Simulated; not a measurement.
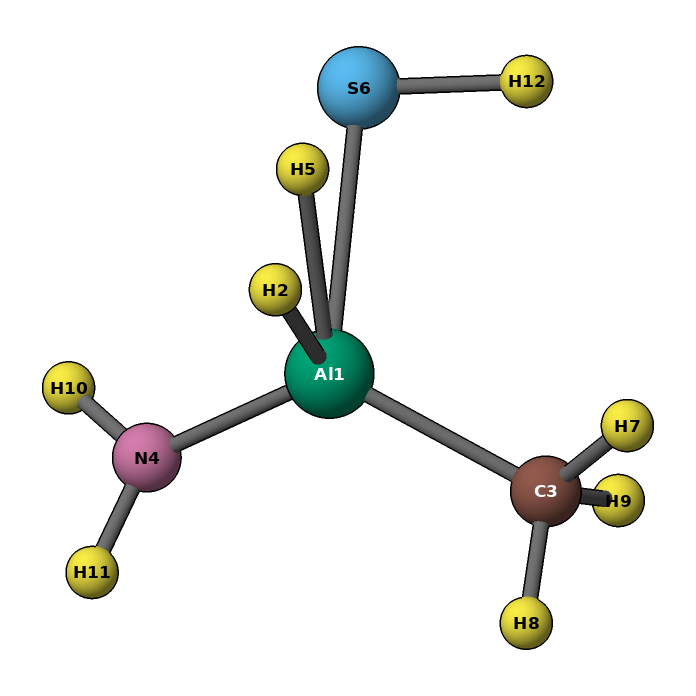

The questions are on Mulliken charges. Geometry: start. Level of theory: RKS PBE0-D4/def2-SVP.

### Which atom carries the highest charge (most positive or least negative)?

Al1 (0.61 e).

### And the lowest?

N4 (−0.45 e).

Give the Mulliken charges atom by atom.

```csv
atom,value (e)
Al1,0.61
H2,−0.15
C3,−0.43
N4,−0.45
H5,0.13
S6,−0.30
H7,0.07
H8,0.07
H9,0.07
H10,0.13
H11,0.13
H12,0.12
```

Mulliken values depend strongly on the basis set and can even reverse the polarity of a bond.

Run time: the PBE0-D4/def2-SVP run behind this (12 atoms in its input) took 94 s on 3 threads of Intel Xeon at 2.3 GHz. The host was shared, and the program was a development build.
